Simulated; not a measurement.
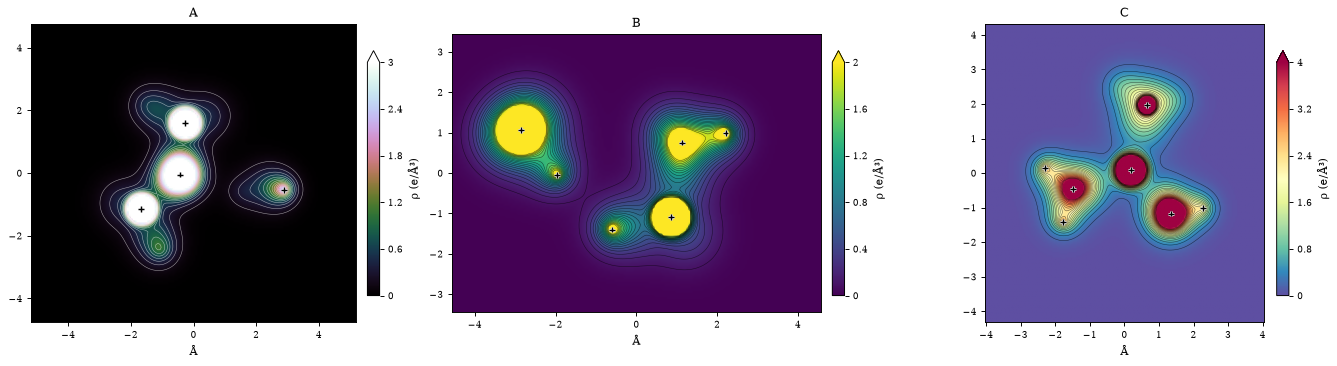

The total electron density of 3 systems, each on a plane through atoms (crosses mark nuclei in the plane).

Method: RKS PBE0-D4/def2-TZVPP.

System 1: CH6AlNO···CH4, the plane of atoms C3, Al1 and N6. The product side of a reaction path; geometry: PBE0-D4/def2-TZVP.

```yaml
atoms:
  - { symbol: Al, position_ang: [-1.0644, 0.1792, -0.3055] }
  - { symbol: C, position_ang: [1.8339, 0.1858, 1.2520] }
  - { symbol: C, position_ang: [-0.1037, -0.3151, -1.9252] }
  - { symbol: O, position_ang: [-1.3218, 1.7934, 0.1761] }
  - { symbol: H, position_ang: [1.1269, -0.6078, 1.4999] }
  - { symbol: N, position_ang: [-1.8145, -1.0328, 0.7378] }
  - { symbol: H, position_ang: [2.5869, 0.2469, 2.0375] }
  - { symbol: H, position_ang: [1.3092, 1.1406, 1.1902] }
  - { symbol: H, position_ang: [2.3192, -0.0344, 0.3013] }
  - { symbol: H, position_ang: [0.2876, -1.3345, -1.8659] }
  - { symbol: H, position_ang: [0.7394, 0.3535, -2.1197] }
  - { symbol: H, position_ang: [-0.7573, -0.2707, -2.8021] }
  - { symbol: H, position_ang: [-1.0019, 2.5442, -0.3188] }
  - { symbol: H, position_ang: [-2.3584, -0.8218, 1.5582] }
  - { symbol: H, position_ang: [-1.7811, -2.0264, 0.5840] }
```

System 2: CH6Si···HBr, the plane of atoms Si1, C5 and H8. The product side of a reaction path; geometry: PBE0-D4/def2-TZVP.

```xyz
10

Si   -1.0099    0.5380   -0.1790
Br    2.6152   -1.1180   -1.7960
H    -2.3200   -0.1603   -0.2534
H    -1.2486    1.9891    0.0371
C     0.0742   -0.1833    1.1587
H     1.3493   -0.4597   -1.7641
H    -0.3555    0.3924   -1.5161
H    -0.4034   -0.0774    2.1355
H     0.2582   -1.2454    0.9825
H     1.0405    0.3246    1.1948
```

System 3: H6OSi2···H2O, the plane of atoms Si1, O7 and Si8. The product side of a reaction path; geometry: PBE0-D4/def2-TZVP.

| atom | x (Å) | y (Å) | z (Å) |
| --- | --- | --- | --- |
| Si | -0.9973 | 1.1009 | 0.4571 |
| O | -1.5782 | -2.0320 | -0.7903 |
| H | -0.4532 | 2.4282 | 0.8511 |
| H | -1.9142 | 1.2597 | -0.6950 |
| H | -1.7052 | 0.4927 | 1.6070 |
| H | -0.7813 | -1.5031 | -0.6713 |
| O | 0.2559 | 0.1301 | -0.0072 |
| Si | 1.8858 | 0.0363 | 0.2002 |
| H | -1.8184 | -1.9206 | -1.7123 |
| H | 2.5037 | 1.3634 | -0.0534 |
| H | 2.2032 | -0.3967 | 1.5845 |
| H | 2.3993 | -0.9590 | -0.7705 |

Q: Match each panel to its system.

A: Panel A is system 3, H6OSi2···H2O: the plane holds Si, O and H. Si–O (1.65 Å): ρ at the midpoint is about 1.1 e/Å³. Panel B is system 2, CH6Si···HBr: the plane holds Si, Br, C and H. H6···H7 (1.92 Å): the density falls to about 0.1 e/Å³ on the way. Panel C is system 1, CH6AlNO···CH4: the plane holds Al, C, O, N and H. Al–O (1.70 Å): the density is about 0.88 e/Å³ at the midpoint.

Cost: 3 timed runs behind this (PBE0-D4/def2-TZVPP; inputs of 10 to 15 atoms) needed 1.9 to 2.3 s of wall time each, on 4 to 8 threads of Arm Neoverse V2. Launch command of the longest: `dft run in.yaml --threads 4 --pin off --events-out ev --progress --plain --max-ram 9574MiB`. The hosts were shared, so the times are rough. The program was a development build.
